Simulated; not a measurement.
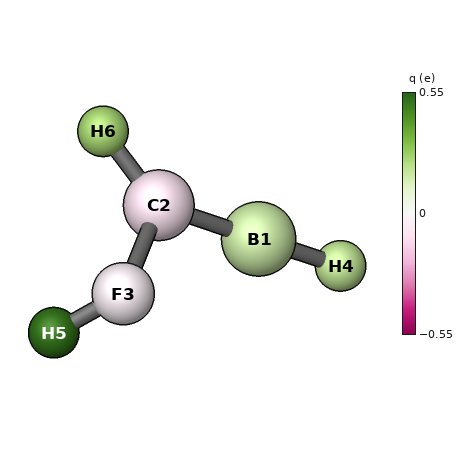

Atoms are coloured by their Mulliken charges. Charge +1, singlet. The computed structure is the end point of a PBE0-D4/def2-TZVP optimisation. No frequency run is at hand to confirm it as a minimum. Level of theory: RKS PBE0-D4/def2-TZVP.

Which atom carries the highest charge (most positive or least negative)?

H5 (0.51 e).

And the lowest?

C2 (−0.09 e).

List the Mulliken charges.

```csv
atom,value (e)
B1,0.17
C2,−0.09
F3,−0.04
H4,0.20
H5,0.51
H6,0.25
```

Mulliken values depend strongly on the basis set and can even reverse the polarity of a bond.

Timing: the PBE0-D4/def2-TZVP run behind this (6 atoms in its input) needed 21 s of wall time on 2 threads of Arm Neoverse N1. The host was shared, and the program was a development build.
